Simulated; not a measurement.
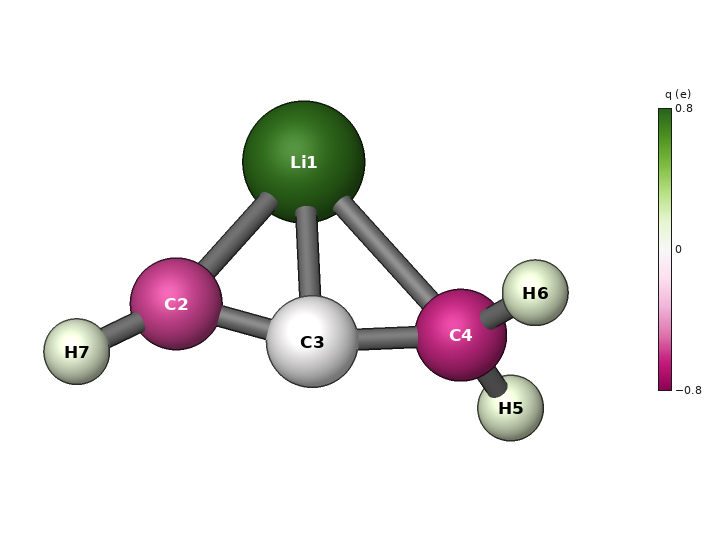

Atoms are coloured by their Mulliken charges. The computed structure is the end point of a PBE0-D4/def2-TZVP optimisation. No frequency run is at hand to confirm it as a minimum. Properties computed with RKS PBE0-D4/def2-TZVP.

### Which atom carries the highest charge (most positive or least negative)?

Li1 (0.76 e).

### And the lowest?

C4 (−0.61 e).

Give the Mulliken charges atom by atom.

| atom | value (e) |
| --- | --- |
| Li1 | 0.76 |
| C2 | −0.57 |
| C3 | −0.01 |
| C4 | −0.61 |
| H5 | 0.15 |
| H6 | 0.15 |
| H7 | 0.13 |

Mulliken values depend strongly on the basis set and can even reverse the polarity of a bond.

Time and hardware: the PBE0-D4/def2-TZVP run behind this (7 atoms in its input) took 14 s (wall time) on 2 threads of Arm Neoverse V2. The host was shared with other jobs. The program was a development build.
